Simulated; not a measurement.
# Layer-resolved density of states of 16 layers of SiC(110)

The density of states of 16 layers of SiC(110), projected onto the atoms of each layer (PBE, 8 × 6 k-points in the plane). Symbols along the top name the layers, the dashed line is the valence edge. The brightest or darkest 1 % of values share one colour.

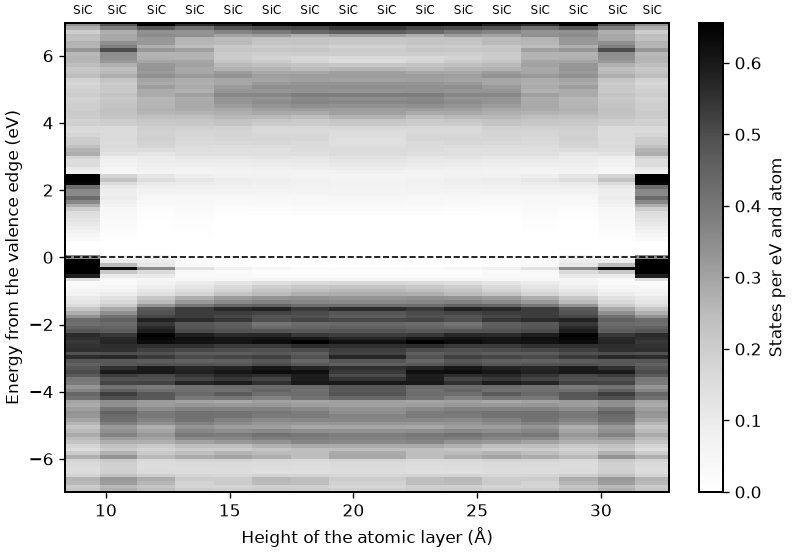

On this mesh of k-points the gap is 0.36 eV, and no layer has states in it.

Values given without a source come from calculations.

Cost of the run (SCF and DOS, PBE, SiC, 32 atoms, k-mesh 8×6×1, cutoff 420 eV): 61 s of wall time on 4 threads of Arm Neoverse V1, shared host.
